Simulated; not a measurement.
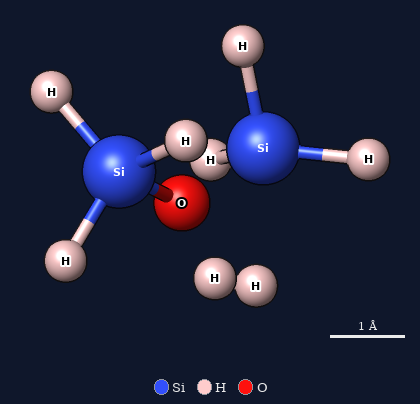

Fig. 1: The structure as given in the input (ball-and-stick view, seen at a tilt). Bond lengths as drawn: H–Si 1.45 to 1.47 Å and O–Si 1.61 Å.

Geometry relaxation of Si₂H₈O

- system: Si₂H₈O
- method: RKS CAM-B3LYP-D4/6-31G*

The input holds or restrains some coordinates. It belongs to a series of runs on one base structure; here: pulled along the bonds that form and break, towards end B.

### Input file
```yaml
crystal:
  periodic: [false, false, false]
  atoms:
    - { symbol: Si, position_ang: [-0.2387, 1.2084, -1.1097] }
    - { symbol: H, position_ang: [1.5844, 1.1337, -0.6658] }
    - { symbol: H, position_ang: [0.1662, 0.8455, -2.4596] }
    - { symbol: H, position_ang: [-1.6519, 0.7928, -1.034] }
    - { symbol: H, position_ang: [-0.2292, 2.5398, -0.5241] }
    - { symbol: H, position_ang: [1.4017, 0.3836, -0.0612] }
    - { symbol: O, position_ang: [0.3245, -0.2427, 0.2463] }
    - { symbol: Si, position_ang: [-0.2381, -1.416, 1.1991] }
    - { symbol: H, position_ang: [-0.8877, -0.8235, 2.3701] }
    - { symbol: H, position_ang: [-1.1851, -2.2478, 0.4572] }
    - { symbol: H, position_ang: [0.9538, -2.1738, 1.5818] }
basis:
  gaussian: { orbitals: "6-31G*" }
hamiltonian:
  xc: cam_b3lyp
  dispersion: d4
relax:
  f_tol: 0.15
  max_steps: 25
  restrain:
    - { distance: [0, 6], at: 1.77, k: 30.0 }
    - { distance: [5, 1], at: 0.62, k: 30.0 }
    - { distance: [0, 1], at: 2.72, k: 30.0 }
    - { distance: [5, 6], at: 2.27, k: 30.0 }
output:
  orbitals: {}
```

Hardware: 2 threads of Arm Neoverse V2, 24 GiB of memory available, shared host.

Command:
```bash
dft run input.yaml --threads 2 --pin off --max-ram 3072MiB --backend cpu --events-out ev --progress --plain --runs-dir out
```

### Log
```
The last accepted step is kept in [file] (removed where the run ends without a failure and the disk answers)
Engine: dft, aarch64-unknown-linux-gnu
Functional definition: CAM-B3LYP
  parameter alpha = 0.19
  parameter beta = 0.46
  parameter omega = 0.33/bohr
  parameter ac = 0.81
  exchange = (1 - alpha - beta)*b88_x + beta*b88_x_sr(omega) + alpha*exact_x + beta*exact_x_lr(omega)
  correlation = (1 - ac)*vwn5_c + ac*lyp_c
760 factors; integrals over basis functions are off by at most 6.9e-4 eV
300 factors; integrals over basis functions are off by at most 8.2e-7 eV
mean field evaluation 1: about -17925.3206 eV, gradient 4.6e1 eV
mean field evaluation 2: about -17918.5781 eV, gradient 7.6e1 eV
mean field evaluation 4: about -17929.0361 eV, gradient 4.4e-1 eV
mean field evaluation 8: about -17929.0511 eV, gradient 2.1e-2 eV
mean field -17929.05106482 eV, -658.8804738850 hartree, gradient 3.8e-5 eV, S^2 0.000000; 0 other end points of the search recorded, 0 dependent functions left out
the calculation of the forces begins
reference -17929.05119415 eV, -658.8804786375 hartree; 22, 22 occupied and 47, 47 virtual orbitals, 760 factors
relax step   1: F+E_penalty+E_count = -17929.23437645 eV  Δ(F+E_penalty+E_count) = +0.000e0 eV  max|allowed force component| = 2.462e0 eV/Å  E_restraint = 28.48859259 eV  max|allowed force component, restraints' pulls added| = 2.767e1 eV/Å  Δτ_max = 0.0000 Å  (24 SCF iters, accepted)
  distance Si 0 - O 6 = 2.0644 Å
  distance H 5 - H 1 = 0.9806 Å
  distance Si 0 - H 1 = 1.8779 Å
  distance H 5 - O 6 = 1.2834 Å
these checks for a lower state are left out or cut short: starts, cluster_reference, orbital_swaps, neighbouring_geometries, increment
760 factors; integrals over basis functions are off by at most 7.0e-4 eV
300 factors; integrals over basis functions are off by at most 8.5e-7 eV
mean field evaluation 16: about -17928.7131 eV, gradient 1.3e1 eV
mean field -17929.75363411 eV, -658.9062928302 hartree, gradient 5.8e-5 eV, S^2 0.000000; 0 other end points of the search recorded, 0 dependent functions left out
[... from here on the field's lines of each further geometry are left out, up to the last ...]
relax step   2: F+E_penalty+E_count = -17929.92510469 eV  Δ(F+E_penalty+E_count) = -6.907e-1 eV  max|allowed force component| = 3.056e0 eV/Å  E_restraint = 12.75284105 eV  max|allowed force component, restraints' pulls added| = 2.023e1 eV/Å  Δτ_max = 0.1948 Å  (30 SCF iters, accepted)
relax step   3: F+E_penalty+E_count = -17930.33283453 eV  Δ(F+E_penalty+E_count) = -4.077e-1 eV  max|allowed force component| = 4.119e0 eV/Å  E_restraint = 3.84889561 eV  max|allowed force component, restraints' pulls added| = 1.105e1 eV/Å  Δτ_max = 0.1947 Å  (28 SCF iters, accepted)
relax step   4: F+E_penalty+E_count = -17931.25250706 eV  Δ(F+E_penalty+E_count) = -9.197e-1 eV  max|allowed force component| = 2.550e0 eV/Å  E_restraint = 0.31147571 eV  max|allowed force component, restraints' pulls added| = 3.454e0 eV/Å  Δτ_max = 0.1951 Å  (28 SCF iters, accepted)
relax step   5: F+E_penalty+E_count = -17931.76968676 eV  Δ(F+E_penalty+E_count) = -5.172e-1 eV  max|allowed force component| = 2.005e0 eV/Å  E_restraint = 0.13446289 eV  max|allowed force component, restraints' pulls added| = 5.511e-1 eV/Å  Δτ_max = 0.1947 Å  (27 SCF iters, accepted)
relax step   6: F+E_penalty+E_count = -17931.82267892 eV  Δ(F+E_penalty+E_count) = -5.299e-2 eV  max|allowed force component| = 1.580e0 eV/Å  E_restraint = 0.13025165 eV  max|allowed force component, restraints' pulls added| = 7.390e-1 eV/Å  Δτ_max = 0.2000 Å  (27 SCF iters, accepted)
relax step   7: F+E_penalty+E_count = -17931.86871033 eV  Δ(F+E_penalty+E_count) = -4.603e-2 eV  max|allowed force component| = 1.562e0 eV/Å  E_restraint = 0.14183814 eV  max|allowed force component, restraints' pulls added| = 3.459e-1 eV/Å  Δτ_max = 0.2000 Å  (26 SCF iters, accepted)
the calculation of the forces begins
reference -17931.69256197 eV, -658.9775471146 hartree; 22, 22 occupied and 47, 47 virtual orbitals, 760 factors
relax step   8: F+E_penalty+E_count = -17931.86259438 eV  Δ(F+E_penalty+E_count) = +6.116e-3 eV  max|allowed force component| = 1.601e0 eV/Å  E_restraint = 0.12741422 eV  max|allowed force component, restraints' pulls added| = 5.523e-2 eV/Å  Δτ_max = 0.0728 Å  (23 SCF iters, accepted)
  distance Si 0 - O 6 = 1.7153 Å
  distance H 5 - H 1 = 0.6935 Å
  distance Si 0 - H 1 = 2.7284 Å
  distance H 5 - O 6 = 2.2748 Å
760 factors; integrals over basis functions are off by at most 1.0e-3 eV
300 factors; integrals over basis functions are off by at most 7.6e-7 eV
mean field evaluation 64: about -17928.0886 eV, gradient 4.6e1 eV
```

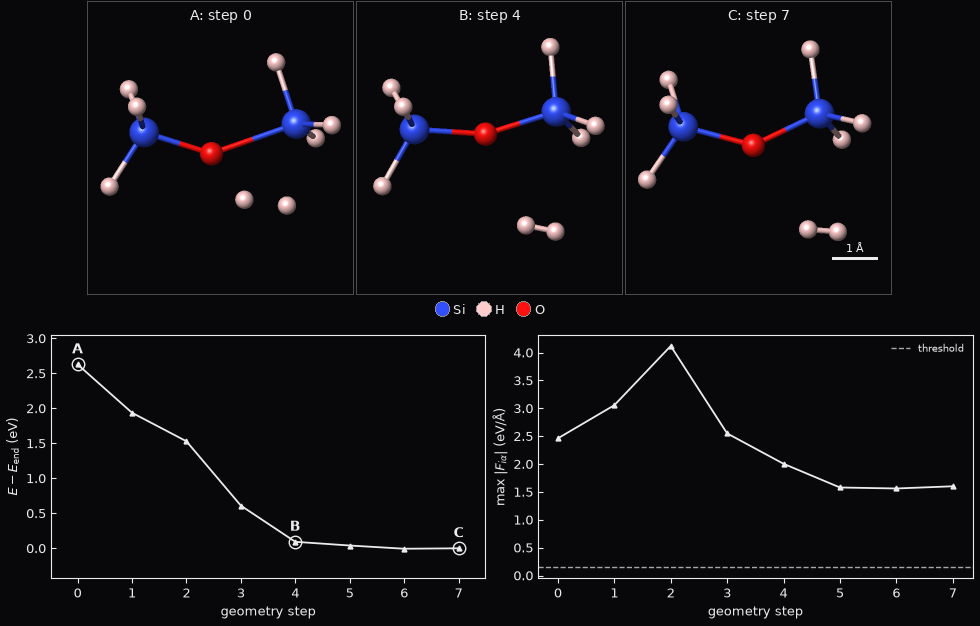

Fig. 2: Frames of the restrained relaxation (ball-and-stick view, seen at a tilt) above the curves, on which the letters mark them (the first geometry is step 0 here and step 1 in the log).

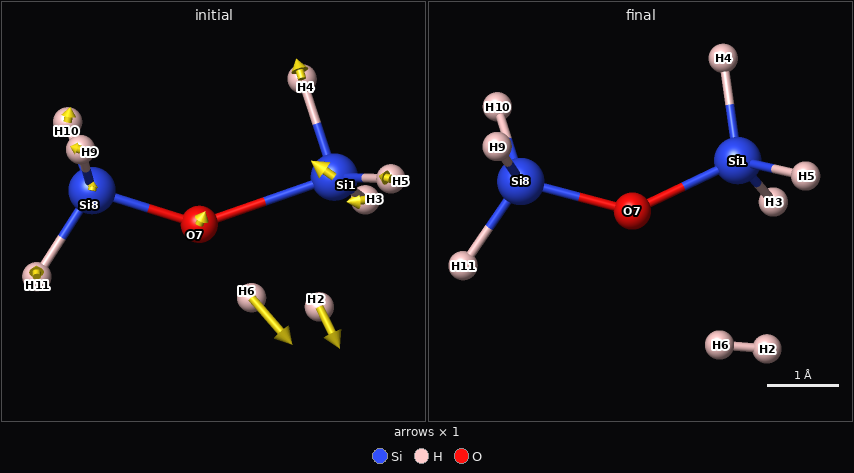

Fig. 3: Before (left) and after (right) the restrained relaxation, at one scale (ball-and-stick view, seen at a tilt). The yellow arrows give the displacements, at true length. H6 moves most after the best rigid fit: 0.89 Å. By element the largest moves are H 0.89 Å, Si 0.41 Å, O 0.23 Å. Distances before and after: Si1–O7 2.064 → 1.715 Å, H2–H6 0.981 → 0.694 Å, O7–Si8 1.613 → 1.647 Å, Si8–H10 1.463 → 1.486 Å. New bonds form: H2–H6 (0.98 → 0.69 Å). Among the angles that change: H4–Si1–O7 91.7° → 108.8°, H3–Si1–H5 126.9° → 110.2°, H4–Si1–H5 104.1° → 109.5°. After 7 geometry steps the energy has fallen by 2.628 eV. Largest force component: 2.5 eV/Å at the start, 1.6 eV/Å at the end. (Atoms are counted from 1 in the order of the input.)

```
mean field -17931.69243184 eV, -658.9775423323 hartree, gradient 5.2e-5 eV, S^2 0.000000; 1 other end points of the search recorded, 0 dependent functions left out
the calculation of the forces begins
reference -17931.69256197 eV, -658.9775471146 hartree; 22, 22 occupied and 47, 47 virtual orbitals, 760 factors
Total energy: -17931.86272451 eV, -658.9838004728 hartree
Atom 0 at    -0.481964     0.933859    -0.941689 Å, force     0.397537    -1.083441     1.178353 eV/Å
Atom 1 at     2.201428     1.384183    -0.739900 Å, force     0.554176     1.601449    -1.531360 eV/Å
Atom 2 at     0.193376     0.670797    -2.229979 Å, force     0.002116     0.004163    -0.017312 eV/Å
Atom 3 at    -1.935987     0.684028    -1.095263 Å, force    -0.029088    -0.001526    -0.002530 eV/Å
Atom 4 at    -0.262491     2.334475    -0.526069 Å, force    -0.001634     0.016522    -0.000066 eV/Å
Atom 5 at     2.102482     0.897777    -0.255525 Å, force    -0.187974    -1.489638     1.517127 eV/Å
Atom 6 at     0.134555    -0.117636     0.265174 Å, force    -0.748047     0.925721    -1.134885 eV/Å
Atom 7 at    -0.375976    -1.396625     1.168565 Å, force     0.025247     0.039070    -0.016019 eV/Å
Atom 8 at    -0.955177    -0.937973     2.455669 Å, force    -0.007063     0.008502     0.015254 eV/Å
Atom 9 at    -1.408921    -2.185789     0.448175 Å, force    -0.013804    -0.007732    -0.012485 eV/Å
Atom 10 at     0.788574    -2.267096     1.450942 Å, force     0.008534    -0.013091     0.003924 eV/Å
Dipole moment:    -0.120136     0.036293    -0.087808 e Å
```

### Trajectory as extended XYZ (Å, eV, eV/Å), 8 frames, from step=1 to step=8
```
11
Properties=species:S:1:pos:R:3:forces:R:3 step=1 energy=-17929.23438
Si   -0.2387    1.2084   -1.1097    0.5137  -2.3170   2.0634
H     1.5844    1.1337   -0.6658    0.4665  -0.1506   0.2218
H     0.1662    0.8455   -2.4596    0.2315   0.2713  -0.4410
H    -1.6519    0.7928   -1.0340   -0.2778  -0.1280   0.0589
H    -0.2292    2.5398   -0.5241    0.1703   0.5289  -0.1434
H     1.4017    0.3836   -0.0612    0.0121   0.8125  -0.6990
O     0.3245   -0.2427    0.2463   -0.4211   2.4617  -2.3028
Si   -0.2381   -1.4160    1.1991   -0.3030  -0.6518   0.6058
H    -0.8877   -0.8235    2.3701   -0.2452  -0.0527   0.4359
H    -1.1851   -2.2478    0.4572   -0.3142  -0.3681  -0.0775
H     0.9538   -2.1738    1.5818    0.1673  -0.4063   0.2779
11
Properties=species:S:1:pos:R:3:forces:R:3 step=2 energy=-17929.92510
Si   -0.3553    1.1602   -1.0929    2.1147  -2.4946   2.5381
H     1.7579    1.0960   -0.5974    0.8202   0.1523   0.0344
H     0.1635    0.8488   -2.4556    0.1439   0.2843   0.3917
H    -1.6825    0.7835   -1.0321   -2.3963  -0.3596  -0.1726
H    -0.2302    2.5356   -0.5284    0.2860  -0.3267  -0.2672
H     1.5386    0.5017   -0.1337    0.7082   0.7190  -0.4670
O     0.1858   -0.2415    0.2149   -0.7839   3.0563  -2.7965
Si   -0.2517   -1.4284    1.2078   -0.3342   0.1179  -0.1537
H    -0.8914   -0.8250    2.3761   -0.2575  -0.1575   0.6128
H    -1.1903   -2.2545    0.4579   -0.4498  -0.7120   0.0826
H     0.9555   -2.1764    1.5834    0.1489  -0.2793   0.1973
11
Properties=species:S:1:pos:R:3:forces:R:3 step=3 energy=-17930.33284
Si   -0.4440    1.1023   -1.0623    4.1186  -1.7888   2.3408
H     1.8956    1.0901   -0.5637    1.7905   3.2546  -2.4268
H     0.1644    0.8522   -2.4413   -0.1700   0.2090   0.9181
H    -1.7313    0.7777   -1.0370   -4.0817  -0.5173  -0.3728
H    -0.2253    2.5217   -0.5328    0.0918  -0.9320  -0.3290
H     1.7083    0.5890   -0.1723   -0.7685  -2.8358   2.2777
O     0.0282   -0.2341    0.1752   -0.0682   3.5641  -3.0150
Si   -0.2619   -1.4272    1.2047   -0.4301   0.1253  -0.2189
H    -0.8942   -0.8284    2.3845   -0.1587  -0.2006   0.5738
H    -1.1967   -2.2665    0.4613   -0.4035  -0.8302   0.2063
H     0.9567   -2.1769    1.5837    0.0798  -0.0482   0.0458
11
Properties=species:S:1:pos:R:3:forces:R:3 step=4 energy=-17931.25251
Si   -0.5013    1.0506   -1.0306    2.2624  -1.1914   1.4777
H     2.0864    1.1305   -0.5585    1.3282   2.5504  -1.9188
H     0.1530    0.8560   -2.3988   -0.2529   0.0368   0.8486
H    -1.8570    0.7751   -1.0602   -2.3683   0.0869  -0.5562
H    -0.2256    2.4768   -0.5434   -0.0372  -0.9080  -0.1789
H     1.8841    0.6233   -0.1642   -0.8175  -2.3921   1.8875
O    -0.1087   -0.1978    0.1182    0.6055   2.1473  -1.6261
Si   -0.2800   -1.4101    1.1850   -0.4321   0.1396  -0.2434
H    -0.8958   -0.8380    2.4018   -0.0127  -0.1753   0.2472
H    -1.2093   -2.3004    0.4740   -0.1931  -0.5930   0.2738
H     0.9540   -2.1659    1.5768   -0.0823   0.2989  -0.2114
11
Properties=species:S:1:pos:R:3:forces:R:3 step=5 energy=-17931.76969
Si   -0.5256    1.0360   -1.0208   -0.3263  -1.6987   1.3415
H     2.1679    1.1554   -0.5632    0.9221   2.0052  -1.5279
H     0.1450    0.8432   -2.3111    0.1607  -0.1358  -0.1780
H    -1.9915    0.8647   -1.1688   -0.0212   0.2238  -0.2014
H    -0.2169    2.3853   -0.5385    0.0940   0.1983   0.2129
H     1.9939    0.6338   -0.1525   -0.5342  -1.8871   1.5048
O    -0.1100   -0.1740    0.1048    0.1042   1.2853  -1.0595
Si   -0.3017   -1.3990    1.1684   -0.5511   0.0647  -0.1970
H    -0.8892   -0.8654    2.4240   -0.0328  -0.0914   0.0254
H    -1.2231   -2.3780    0.5267    0.0284  -0.0885   0.2305
H     0.9511   -2.1018    1.5313    0.1562   0.1242  -0.1515
11
Properties=species:S:1:pos:R:3:forces:R:3 step=6 energy=-17931.82268
Si   -0.5216    0.9820   -0.9839    0.8225  -0.9262   1.2857
H     2.1693    1.3231   -0.6594    0.6049   1.5798  -1.1904
H     0.2199    0.6893   -2.2363   -0.1240  -0.0282   0.0500
H    -1.9717    0.8685   -1.2290   -0.1644  -0.1070   0.0454
H    -0.1991    2.3680   -0.5524   -0.1042  -0.1343  -0.0305
H     2.0471    0.7800   -0.2389   -0.2115  -1.4832   1.1967
O     0.0029   -0.0958    0.2502   -1.1379   0.6402  -1.1268
Si   -0.3889   -1.4132    1.1797    0.7390   0.2530  -0.0340
H    -0.9034   -0.9859    2.5056   -0.1235   0.0183  -0.0762
H    -1.3417   -2.3626    0.5524   -0.1194   0.1485  -0.1066
H     0.8872   -2.1533    1.4121   -0.1815   0.0390  -0.0133
11
Properties=species:S:1:pos:R:3:forces:R:3 step=7 energy=-17931.86871
Si   -0.4874    0.9538   -0.9457    0.0545  -1.0967   1.1255
H     2.2138    1.3135   -0.7524    0.6151   1.3731  -1.5617
H     0.2024    0.6729   -2.2260   -0.0077   0.0366   0.0415
H    -1.9525    0.7041   -1.1201    0.2045   0.0597   0.0055
H    -0.2746    2.3584   -0.5278    0.0230  -0.0544  -0.0326
H     2.0885    0.8751   -0.2267   -0.2463  -1.2654   1.5475
O     0.0906   -0.0942    0.2767   -0.5323   1.1154  -1.2303
Si   -0.3588   -1.3905    1.1699   -0.3459  -0.2381   0.0575
H    -0.9613   -0.9647    2.4617    0.0755   0.0016  -0.0156
H    -1.3949   -2.1994    0.4498    0.1858   0.0598   0.0766
H     0.8342   -2.2290    1.4407   -0.0263   0.0083  -0.0138
11
Properties=species:S:1:pos:R:3:forces:R:3 step=8 energy=-17931.86259
Si   -0.4820    0.9339   -0.9417    0.3975  -1.0834   1.1784
H     2.2014    1.3842   -0.7399    0.5542   1.6014  -1.5314
H     0.1934    0.6708   -2.2300    0.0021   0.0042  -0.0173
H    -1.9360    0.6840   -1.0953   -0.0291  -0.0015  -0.0025
H    -0.2625    2.3345   -0.5261   -0.0016   0.0165  -0.0001
H     2.1025    0.8978   -0.2555   -0.1880  -1.4896   1.5171
O     0.1346   -0.1176    0.2652   -0.7480   0.9257  -1.1349
Si   -0.3760   -1.3966    1.1686    0.0252   0.0391  -0.0160
H    -0.9552   -0.9380    2.4557   -0.0071   0.0085   0.0153
H    -1.4089   -2.1858    0.4482   -0.0138  -0.0077  -0.0125
H     0.7886   -2.2671    1.4509    0.0085  -0.0131   0.0039
```

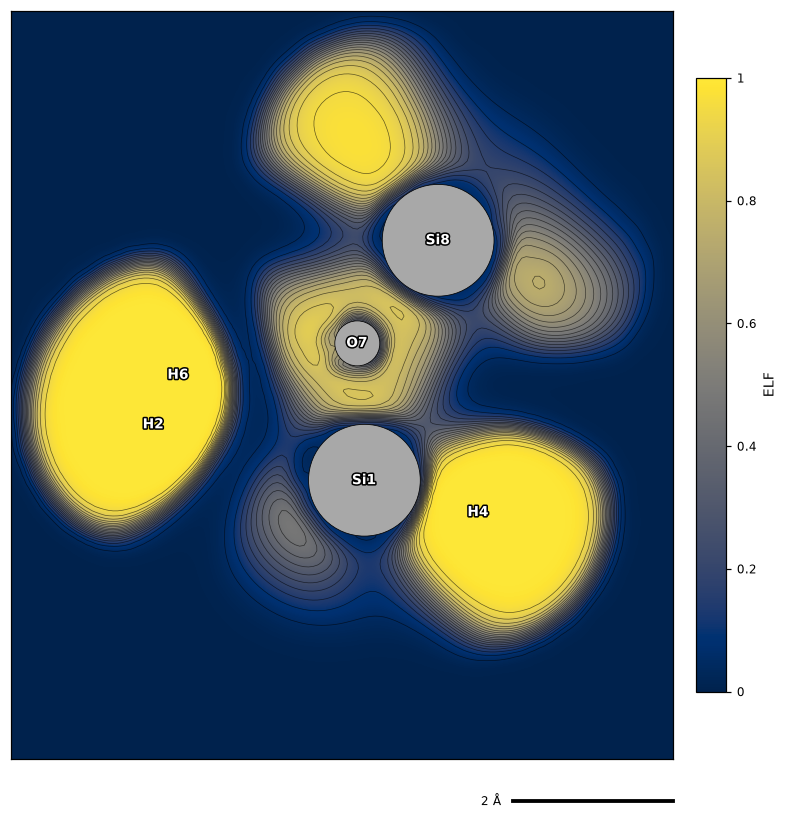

Fig. 4: Electron localisation function on the plane of atoms H4, Si1 and O7. Grey discs, where drawn, cover atomic cores. The section cuts through Si, H and O sites. Si1···H6 (2.67 Å): the ELF is only about 0.05 between them (a non-bonded, intermolecular contact). Si–O (1.65 Å): the ELF peaks at about 0.85 between the atoms (a shared but strongly polarised pair). Si–H (1.48 Å): the ELF climbs to about 1 towards the hydrogen, as it does in any bond to H.

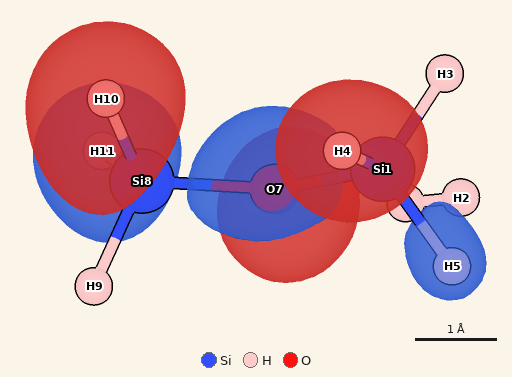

Fig. 5: One frontier orbital at ±0.1 Å⁻³ᐟ² (blue and red are the two phases), seen from the side. The HOMO−1, at −10.12 eV. By Hirshfeld shares it lies mainly on O7 (40 %), Si8 (20 %), H10 (15 %), H11 (10 %) and Si1 (10 %).

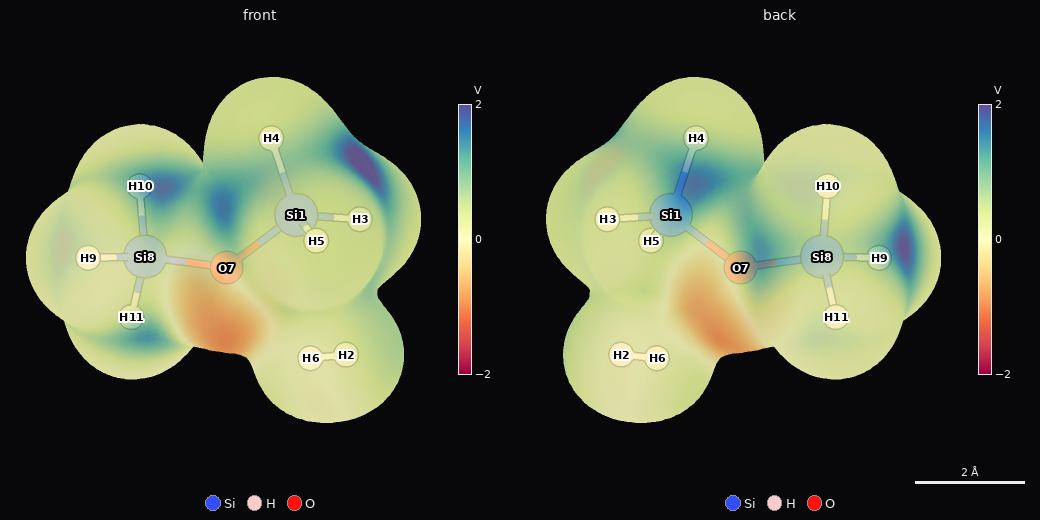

Fig. 6: The molecular electrostatic potential painted on the density surface at 0.004 e/bohr³, seen at a tilt and from behind; red is negative and blue positive.

### Results in brief

```json
{"quantity": "outcome", "value": "converged under the restraints of the input"}
{"quantity": "total energy", "value": "−17931.8627 eV"}
{"quantity": "mean-field energy", "value": "−17931.6926 eV"}
{"quantity": "largest force (length of the vector) at the end, held atoms and coordinates included", "value": "2.284 eV/Å"}
{"quantity": "wall time", "value": "15 s (CPU time 27 s)"}
{"quantity": "peak memory", "value": "0.15 GiB"}
```
